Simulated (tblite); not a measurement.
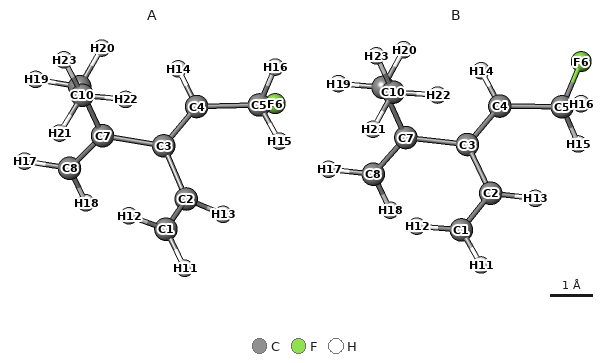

Two geometries of C9H13F, drawn at one scale. One is the start of a relaxation, the other its converged end. The picture is a ball-and-stick view, seen at a tilt.

Method: GFN2-xTB geometry optimisation, gas phase in tblite. 

**Which geometry has the lower energy?**

Structure B is the relaxed one. After 135 geometry steps the energy has fallen by 4.14 kcal/mol. The largest move after the best rigid fit is that of the F atom, 1.14 Å. By element the largest moves are F 1.14 Å, H 1.03 Å, C 0.23 Å. Some distances before and after: C–F 1.354 → 1.374 Å, C–H 1.095 → 1.077 Å, C–C 1.342 → 1.325 Å, C–H 1.105 → 1.091 Å. Among the angles between lasting bonds that change: H–C–H 105.2° → 108.3°, C–C–C 129.0° → 126.0°, C–C–H 111.3° → 113.8°. Groups turn about C–C by about 60°, C–C by about 30°. Cost: 2 s on 1 thread of Arm Neoverse N1, on a shared host.
